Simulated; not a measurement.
Molecular dynamics of CH5FOSi (part 1 of 3)

- system: CH5FOSi
- method: RKS BLYP-D4/def2-SVP

It belongs to a series of runs on one base structure; here: dynamics from the start. Figures and captions count atoms from 1; the log counts them from 0 in places.

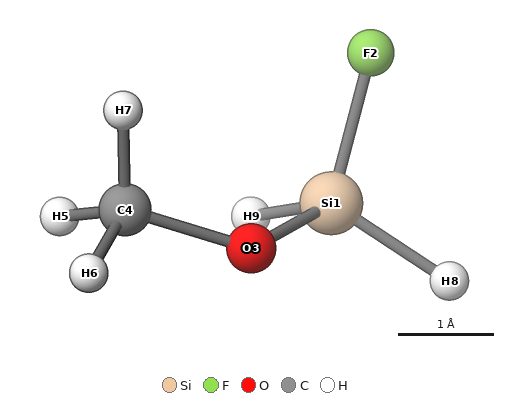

Fig. 1: The structure as given in the input (ball-and-stick view, seen at a tilt; atoms are numbered from 1 in the order of the input). Bond lengths as drawn: C–H 1.11 Å, C–O 1.43 Å, F–Si 1.64 Å, H–Si 1.49 to 1.50 Å and O–Si 1.66 Å.

### Input file
```yaml
crystal:
  periodic: [false, false, false]
  atoms:
    - { symbol: Si, position_ang: [-0.026586, -0.002911, -0.058967] }
    - { symbol: F, position_ang: [0.043116, -0.193981, 1.569014] }
    - { symbol: O, position_ang: [1.499895, -0.013793, -0.719215] }
    - { symbol: C, position_ang: [2.351779, -1.156656, -0.813685] }
    - { symbol: H, position_ang: [1.808823, -2.052186, -1.193521] }
    - { symbol: H, position_ang: [3.174052, -0.924017, -1.519298] }
    - { symbol: H, position_ang: [2.797617, -1.411461, 0.172513] }
    - { symbol: H, position_ang: [-0.597375, 1.339034, -0.356716] }
    - { symbol: H, position_ang: [-0.841521, -1.147328, -0.582425] }
basis:
  gaussian: { orbitals: def2-SVP }
hamiltonian:
  xc: blyp
  dispersion: d4
md:
  timestep: 1.0
  n_steps: 150
  ensemble: nvt_nose_hoover
  temperature: 1500.0
  initial_velocities: maxwell_boltzmann
  seed: 872568
  masses: [{ species: H, mass: 2.014 }]
```

Run on 1 thread of Intel Xeon (Granite Rapids), 32 GiB of memory available, shared host.

Run as:
```bash
dft run input.yaml --threads 1 --pin off --max-ram 2048MiB --backend cpu --events-out ev --progress --plain --runs-dir out
```

### Log
```
Engine: dft, x86_64-unknown-linux-gnu
Functional definition: BLYP
  parameter beta = 0.0042
  parameter a = 0.04918
  parameter b = 0.132
  parameter c = 0.2533
  parameter d = 0.349
  exchange = b88_x(beta = beta)
  correlation = lyp_c(a = a, b = b, c = c, d = d)
935 factors; their error is unknown
mean field evaluation 1: about -13746.3921 eV, gradient 6.1e1 eV
mean field evaluation 2: about -13718.9645 eV, gradient 1.3e2 eV
mean field evaluation 4: about -13753.5854 eV, gradient 1.0e1 eV
mean field evaluation 8: about -13753.7690 eV, gradient 1.3e-1 eV
mean field evaluation 16: about -13753.7112 eV, gradient 2.3e-5 eV
mean field -13753.71115230 eV, -505.4395622469 hartree, gradient 2.3e-5 eV, S^2 0.000000; 0 other end points of the search recorded, 0 dependent functions left out
the calculation of the forces begins
reference -13753.71145640 eV, -505.4395734221 hartree; 21, 21 occupied and 64, 64 virtual orbitals, 935 factors
md step     0: t =     0.00 fs  T =  1500.0 K  F+E_penalty+E_count = -13754.02363443 eV  E_kin = 1.357230 eV  conserved = -13752.66640444 eV  (26 SCF iters)
these checks for a lower state are left out or cut short: starts, cluster_reference, orbital_swaps, neighbouring_geometries, increment
935 factors; their error is unknown
mean field -13753.61966429 eV, -505.4362001244 hartree, gradient 1.7e-5 eV, S^2 0.000000; 0 other end points of the search recorded, 0 dependent functions left out
the calculation of the forces begins
reference -13753.61997055 eV, -505.4362113792 hartree; 21, 21 occupied and 64, 64 virtual orbitals, 935 factors
md step     1: t =     1.00 fs  T =  1406.6 K  F+E_penalty+E_count = -13753.93333688 eV  E_kin = 1.272755 eV  conserved = -13752.66058365 eV  (28 SCF iters, 3 dispersion substeps)
[... from here on the SCF iterations and repeated set-up lines of each step are left out, up to the last step ...]
md step     2: t =     2.00 fs  T =  1180.9 K  F+E_penalty+E_count = -13753.72269148 eV  E_kin = 1.068466 eV  conserved = -13752.65424588 eV  (28 SCF iters, 3 dispersion substeps)
md step     3: t =     3.00 fs  T =   921.0 K  F+E_penalty+E_count = -13753.48325859 eV  E_kin = 0.833377 eV  conserved = -13752.64995644 eV  (29 SCF iters, 3 dispersion substeps)
md step     4: t =     4.00 fs  T =   698.7 K  F+E_penalty+E_count = -13753.28003906 eV  E_kin = 0.632234 eV  conserved = -13752.64797770 eV  (30 SCF iters, 3 dispersion substeps)
md step     5: t =     5.00 fs  T =   549.4 K  F+E_penalty+E_count = -13753.14430233 eV  E_kin = 0.497116 eV  conserved = -13752.64749343 eV  (30 SCF iters, 3 dispersion substeps)
md step     6: t =     6.00 fs  T =   482.9 K  F+E_penalty+E_count = -13753.08433169 eV  E_kin = 0.436965 eV  conserved = -13752.64784387 eV  (29 SCF iters, 3 dispersion substeps)
md step     7: t =     7.00 fs  T =   493.3 K  F+E_penalty+E_count = -13753.09465148 eV  E_kin = 0.446313 eV  conserved = -13752.64903730 eV  (29 SCF iters, 3 dispersion substeps)
md step     8: t =     8.00 fs  T =   559.1 K  F+E_penalty+E_count = -13753.15626045 eV  E_kin = 0.505856 eV  conserved = -13752.65140676 eV  (29 SCF iters, 3 dispersion substeps)
md step     9: t =     9.00 fs  T =   641.0 K  F+E_penalty+E_count = -13753.23335396 eV  E_kin = 0.579989 eV  conserved = -13752.65478149 eV  (28 SCF iters, 3 dispersion substeps)
md step    10: t =    10.00 fs  T =   689.5 K  F+E_penalty+E_count = -13753.27920147 eV  E_kin = 0.623863 eV  conserved = -13752.65728426 eV  (28 SCF iters, 3 dispersion substeps)
md step    11: t =    11.00 fs  T =   679.5 K  F+E_penalty+E_count = -13753.26733423 eV  E_kin = 0.614783 eV  conserved = -13752.65510730 eV  (28 SCF iters, 3 dispersion substeps)
md step    12: t =    12.00 fs  T =   660.5 K  F+E_penalty+E_count = -13753.24259822 eV  E_kin = 0.597655 eV  conserved = -13752.64816483 eV  (30 SCF iters, 3 dispersion substeps)
md step    13: t =    13.00 fs  T =   734.0 K  F+E_penalty+E_count = -13753.30706210 eV  E_kin = 0.664118 eV  conserved = -13752.64692956 eV  (28 SCF iters, 3 dispersion substeps)
md step    14: t =    14.00 fs  T =   910.0 K  F+E_penalty+E_count = -13753.47508870 eV  E_kin = 0.823402 eV  conserved = -13752.65664974 eV  (29 SCF iters, 3 dispersion substeps)
md step    15: t =    15.00 fs  T =  1053.3 K  F+E_penalty+E_count = -13753.61158837 eV  E_kin = 0.953043 eV  conserved = -13752.66474658 eV  (28 SCF iters, 3 dispersion substeps)
md step    16: t =    16.00 fs  T =  1040.8 K  F+E_penalty+E_count = -13753.59704758 eV  E_kin = 0.941755 eV  conserved = -13752.66287340 eV  (28 SCF iters, 3 dispersion substeps)
md step    17: t =    17.00 fs  T =   889.0 K  F+E_penalty+E_count = -13753.45068942 eV  E_kin = 0.804400 eV  conserved = -13752.65519817 eV  (28 SCF iters, 3 dispersion substeps)
md step    18: t =    18.00 fs  T =   709.9 K  F+E_penalty+E_count = -13753.28104220 eV  E_kin = 0.642287 eV  conserved = -13752.64882504 eV  (27 SCF iters, 3 dispersion substeps)
md step    19: t =    19.00 fs  T =   603.5 K  F+E_penalty+E_count = -13753.18233261 eV  E_kin = 0.546036 eV  conserved = -13752.64738306 eV  (30 SCF iters, 3 dispersion substeps)
md step    20: t =    20.00 fs  T =   597.1 K  F+E_penalty+E_count = -13753.17778582 eV  E_kin = 0.540266 eV  conserved = -13752.64960290 eV  (29 SCF iters, 3 dispersion substeps)
md step    21: t =    21.00 fs  T =   658.2 K  F+E_penalty+E_count = -13753.23446863 eV  E_kin = 0.595513 eV  conserved = -13752.65215159 eV  (30 SCF iters, 3 dispersion substeps)
md step    22: t =    22.00 fs  T =   742.8 K  F+E_penalty+E_count = -13753.31085314 eV  E_kin = 0.672061 eV  conserved = -13752.65330404 eV  (30 SCF iters, 3 dispersion substeps)
md step    23: t =    23.00 fs  T =   825.0 K  F+E_penalty+E_count = -13753.38407962 eV  E_kin = 0.746474 eV  conserved = -13752.65366437 eV  (29 SCF iters, 3 dispersion substeps)
md step    24: t =    24.00 fs  T =   891.5 K  F+E_penalty+E_count = -13753.44351755 eV  E_kin = 0.806675 eV  conserved = -13752.65466765 eV  (29 SCF iters, 3 dispersion substeps)
md step    25: t =    25.00 fs  T =   922.1 K  F+E_penalty+E_count = -13753.47149914 eV  E_kin = 0.834349 eV  conserved = -13752.65691326 eV  (29 SCF iters, 3 dispersion substeps)
md step    26: t =    26.00 fs  T =   884.2 K  F+E_penalty+E_count = -13753.43706562 eV  E_kin = 0.800087 eV  conserved = -13752.65873998 eV  (29 SCF iters, 3 dispersion substeps)
md step    27: t =    27.00 fs  T =   763.8 K  F+E_penalty+E_count = -13753.32346464 eV  E_kin = 0.691092 eV  conserved = -13752.65602202 eV  (29 SCF iters, 3 dispersion substeps)
md step    28: t =    28.00 fs  T =   621.0 K  F+E_penalty+E_count = -13753.18457855 eV  E_kin = 0.561910 eV  conserved = -13752.64797013 eV  (30 SCF iters, 3 dispersion substeps)
md step    29: t =    29.00 fs  T =   579.2 K  F+E_penalty+E_count = -13753.14169392 eV  E_kin = 0.524027 eV  conserved = -13752.64446686 eV  (30 SCF iters, 3 dispersion substeps)
md step    30: t =    30.00 fs  T =   686.8 K  F+E_penalty+E_count = -13753.24418481 eV  E_kin = 0.621415 eV  conserved = -13752.65122639 eV  (29 SCF iters, 3 dispersion substeps)
md step    31: t =    31.00 fs  T =   852.4 K  F+E_penalty+E_count = -13753.39789417 eV  E_kin = 0.771300 eV  conserved = -13752.65714397 eV  (29 SCF iters, 3 dispersion substeps)
md step    32: t =    32.00 fs  T =   977.4 K  F+E_penalty+E_count = -13753.50767522 eV  E_kin = 0.884378 eV  conserved = -13752.65641468 eV  (29 SCF iters, 3 dispersion substeps)
md step    33: t =    33.00 fs  T =  1046.9 K  F+E_penalty+E_count = -13753.56591374 eV  E_kin = 0.947231 eV  conserved = -13752.65471185 eV  (29 SCF iters, 3 dispersion substeps)
md step    34: t =    34.00 fs  T =  1075.2 K  F+E_penalty+E_count = -13753.58869562 eV  E_kin = 0.972853 eV  conserved = -13752.65499160 eV  (28 SCF iters, 3 dispersion substeps)
md step    35: t =    35.00 fs  T =  1060.1 K  F+E_penalty+E_count = -13753.57208162 eV  E_kin = 0.959206 eV  conserved = -13752.65522857 eV  (29 SCF iters, 3 dispersion substeps)
md step    36: t =    36.00 fs  T =   999.2 K  F+E_penalty+E_count = -13753.51299347 eV  E_kin = 0.904123 eV  conserved = -13752.65437658 eV  (28 SCF iters, 3 dispersion substeps)
md step    37: t =    37.00 fs  T =   905.4 K  F+E_penalty+E_count = -13753.42380314 eV  E_kin = 0.819193 eV  conserved = -13752.65310002 eV  (26 SCF iters, 3 dispersion substeps)
md step    38: t =    38.00 fs  T =   800.7 K  F+E_penalty+E_count = -13753.32503847 eV  E_kin = 0.724468 eV  conserved = -13752.65180144 eV  (27 SCF iters, 3 dispersion substeps)
md step    39: t =    39.00 fs  T =   710.3 K  F+E_penalty+E_count = -13753.23940475 eV  E_kin = 0.642735 eV  conserved = -13752.65039979 eV  (27 SCF iters, 3 dispersion substeps)
md step    40: t =    40.00 fs  T =   660.2 K  F+E_penalty+E_count = -13753.19081572 eV  E_kin = 0.597402 eV  conserved = -13752.64948297 eV  (27 SCF iters, 3 dispersion substeps)
md step    41: t =    41.00 fs  T =   665.4 K  F+E_penalty+E_count = -13753.19424667 eV  E_kin = 0.602081 eV  conserved = -13752.65057176 eV  (27 SCF iters, 3 dispersion substeps)
md step    42: t =    42.00 fs  T =   710.2 K  F+E_penalty+E_count = -13753.23545481 eV  E_kin = 0.642590 eV  conserved = -13752.65377243 eV  (28 SCF iters, 3 dispersion substeps)
md step    43: t =    43.00 fs  T =   753.1 K  F+E_penalty+E_count = -13753.27330813 eV  E_kin = 0.681432 eV  conserved = -13752.65552445 eV  (28 SCF iters, 3 dispersion substeps)
md step    44: t =    44.00 fs  T =   775.8 K  F+E_penalty+E_count = -13753.28863748 eV  E_kin = 0.701982 eV  conserved = -13752.65324471 eV  (28 SCF iters, 3 dispersion substeps)
md step    45: t =    45.00 fs  T =   806.9 K  F+E_penalty+E_count = -13753.31248317 eV  E_kin = 0.730108 eV  conserved = -13752.65208806 eV  (29 SCF iters, 3 dispersion substeps)
md step    46: t =    46.00 fs  T =   858.6 K  F+E_penalty+E_count = -13753.35897400 eV  E_kin = 0.776860 eV  conserved = -13752.65519397 eV  (29 SCF iters, 3 dispersion substeps)
md step    47: t =    47.00 fs  T =   894.7 K  F+E_penalty+E_count = -13753.38888695 eV  E_kin = 0.809558 eV  conserved = -13752.65603398 eV  (29 SCF iters, 3 dispersion substeps)
md step    48: t =    48.00 fs  T =   899.7 K  F+E_penalty+E_count = -13753.38733147 eV  E_kin = 0.814034 eV  conserved = -13752.65378971 eV  (29 SCF iters, 3 dispersion substeps)
md step    49: t =    49.00 fs  T =   892.0 K  F+E_penalty+E_count = -13753.37641236 eV  E_kin = 0.807085 eV  conserved = -13752.65367912 eV  (29 SCF iters, 3 dispersion substeps)
md step    50: t =    50.00 fs  T =   868.5 K  F+E_penalty+E_count = -13753.35245851 eV  E_kin = 0.785815 eV  conserved = -13752.65486490 eV  (28 SCF iters, 3 dispersion substeps)
md step    51: t =    51.00 fs  T =   809.6 K  F+E_penalty+E_count = -13753.29451288 eV  E_kin = 0.732527 eV  conserved = -13752.65397184 eV  (29 SCF iters, 3 dispersion substeps)
md step    52: t =    52.00 fs  T =   723.4 K  F+E_penalty+E_count = -13753.21021323 eV  E_kin = 0.654530 eV  conserved = -13752.65118311 eV  (28 SCF iters, 3 dispersion substeps)
md step    53: t =    53.00 fs  T =   648.9 K  F+E_penalty+E_count = -13753.13685645 eV  E_kin = 0.587145 eV  conserved = -13752.64843139 eV  (29 SCF iters, 3 dispersion substeps)
md step    54: t =    54.00 fs  T =   628.8 K  F+E_penalty+E_count = -13753.11415310 eV  E_kin = 0.568917 eV  conserved = -13752.64702941 eV  (28 SCF iters, 3 dispersion substeps)
md step    55: t =    55.00 fs  T =   685.8 K  F+E_penalty+E_count = -13753.16298675 eV  E_kin = 0.620529 eV  conserved = -13752.64749254 eV  (29 SCF iters, 3 dispersion substeps)
md step    56: t =    56.00 fs  T =   812.5 K  F+E_penalty+E_count = -13753.27625978 eV  E_kin = 0.735192 eV  conserved = -13752.64988217 eV  (27 SCF iters, 3 dispersion substeps)
md step    57: t =    57.00 fs  T =   970.5 K  F+E_penalty+E_count = -13753.41836806 eV  E_kin = 0.878140 eV  conserved = -13752.65362786 eV  (28 SCF iters, 3 dispersion substeps)
md step    58: t =    58.00 fs  T =  1102.5 K  F+E_penalty+E_count = -13753.53568521 eV  E_kin = 0.997551 eV  conserved = -13752.65694759 eV  (28 SCF iters, 3 dispersion substeps)
md step    59: t =    59.00 fs  T =  1162.1 K  F+E_penalty+E_count = -13753.58419488 eV  E_kin = 1.051523 eV  conserved = -13752.65747126 eV  (29 SCF iters, 3 dispersion substeps)
md step    60: t =    60.00 fs  T =  1145.5 K  F+E_penalty+E_count = -13753.56127354 eV  E_kin = 1.036473 eV  conserved = -13752.65576636 eV  (29 SCF iters, 3 dispersion substeps)
md step    61: t =    61.00 fs  T =  1078.9 K  F+E_penalty+E_count = -13753.49467126 eV  E_kin = 0.976201 eV  conserved = -13752.65544481 eV  (29 SCF iters, 3 dispersion substeps)
md step    62: t =    62.00 fs  T =   978.3 K  F+E_penalty+E_count = -13753.39708730 eV  E_kin = 0.885200 eV  conserved = -13752.65448689 eV  (27 SCF iters, 3 dispersion substeps)
md step    63: t =    63.00 fs  T =   873.2 K  F+E_penalty+E_count = -13753.29131502 eV  E_kin = 0.790088 eV  conserved = -13752.64896120 eV  (29 SCF iters, 3 dispersion substeps)
md step    64: t =    64.00 fs  T =   836.3 K  F+E_penalty+E_count = -13753.25051576 eV  E_kin = 0.756663 eV  conserved = -13752.64640505 eV  (29 SCF iters, 3 dispersion substeps)
md step    65: t =    65.00 fs  T =   893.1 K  F+E_penalty+E_count = -13753.30264890 eV  E_kin = 0.808128 eV  conserved = -13752.65202795 eV  (29 SCF iters, 3 dispersion substeps)
md step    66: t =    66.00 fs  T =   963.7 K  F+E_penalty+E_count = -13753.36655053 eV  E_kin = 0.871981 eV  conserved = -13752.65747680 eV  (29 SCF iters, 3 dispersion substeps)
md step    67: t =    67.00 fs  T =   959.4 K  F+E_penalty+E_count = -13753.35669373 eV  E_kin = 0.868066 eV  conserved = -13752.65720524 eV  (29 SCF iters, 3 dispersion substeps)
md step    68: t =    68.00 fs  T =   869.1 K  F+E_penalty+E_count = -13753.26575303 eV  E_kin = 0.786340 eV  conserved = -13752.65345277 eV  (29 SCF iters, 3 dispersion substeps)
md step    69: t =    69.00 fs  T =   741.9 K  F+E_penalty+E_count = -13753.14188946 eV  E_kin = 0.671289 eV  conserved = -13752.64952532 eV  (29 SCF iters, 3 dispersion substeps)
md step    70: t =    70.00 fs  T =   637.8 K  F+E_penalty+E_count = -13753.04099452 eV  E_kin = 0.577112 eV  conserved = -13752.64706165 eV  (30 SCF iters, 3 dispersion substeps)
md step    71: t =    71.00 fs  T =   596.8 K  F+E_penalty+E_count = -13752.99945120 eV  E_kin = 0.540013 eV  conserved = -13752.64649551 eV  (30 SCF iters, 3 dispersion substeps)
md step    72: t =    72.00 fs  T =   628.8 K  F+E_penalty+E_count = -13753.02560639 eV  E_kin = 0.568915 eV  conserved = -13752.64767219 eV  (31 SCF iters, 3 dispersion substeps)
md step    73: t =    73.00 fs  T =   715.2 K  F+E_penalty+E_count = -13753.10168221 eV  E_kin = 0.647130 eV  conserved = -13752.64991231 eV  (31 SCF iters, 3 dispersion substeps)
md step    74: t =    74.00 fs  T =   821.3 K  F+E_penalty+E_count = -13753.19464076 eV  E_kin = 0.743127 eV  conserved = -13752.65196114 eV  (30 SCF iters, 3 dispersion substeps)
md step    75: t =    75.00 fs  T =   915.4 K  F+E_penalty+E_count = -13753.27497518 eV  E_kin = 0.828276 eV  conserved = -13752.65297384 eV  (28 SCF iters, 3 dispersion substeps)
md step    76: t =    76.00 fs  T =   979.7 K  F+E_penalty+E_count = -13753.32788991 eV  E_kin = 0.886456 eV  conserved = -13752.65414072 eV  (30 SCF iters, 3 dispersion substeps)
md step    77: t =    77.00 fs  T =   997.5 K  F+E_penalty+E_count = -13753.33904086 eV  E_kin = 0.902581 eV  conserved = -13752.65594655 eV  (29 SCF iters, 3 dispersion substeps)
md step    78: t =    78.00 fs  T =   959.4 K  F+E_penalty+E_count = -13753.29529325 eV  E_kin = 0.868066 eV  conserved = -13752.65348853 eV  (30 SCF iters, 3 dispersion substeps)
md step    79: t =    79.00 fs  T =   920.8 K  F+E_penalty+E_count = -13753.24646912 eV  E_kin = 0.833128 eV  conserved = -13752.64617545 eV  (29 SCF iters, 3 dispersion substeps)
md step    80: t =    80.00 fs  T =   983.2 K  F+E_penalty+E_count = -13753.29616840 eV  E_kin = 0.889590 eV  conserved = -13752.64613585 eV  (29 SCF iters, 3 dispersion substeps)
md step    81: t =    81.00 fs  T =  1142.3 K  F+E_penalty+E_count = -13753.44189466 eV  E_kin = 1.033567 eV  conserved = -13752.65545637 eV  (29 SCF iters, 3 dispersion substeps)
md step    82: t =    82.00 fs  T =  1262.2 K  F+E_penalty+E_count = -13753.54786621 eV  E_kin = 1.142080 eV  conserved = -13752.66152987 eV  (28 SCF iters, 3 dispersion substeps)
md step    83: t =    83.00 fs  T =  1234.0 K  F+E_penalty+E_count = -13753.51168027 eV  E_kin = 1.116579 eV  conserved = -13752.65982352 eV  (28 SCF iters, 3 dispersion substeps)
md step    84: t =    84.00 fs  T =  1063.6 K  F+E_penalty+E_count = -13753.34340529 eV  E_kin = 0.962346 eV  conserved = -13752.65407982 eV  (29 SCF iters, 3 dispersion substeps)
```

Time and hardware: the BLYP-D4/def2-SVP dynamics run behind this (9 atoms in its input) took 2.7 min on one thread of Intel Xeon 6975P-C (Granite Rapids). The machine was shared with other jobs. The program was a development build.
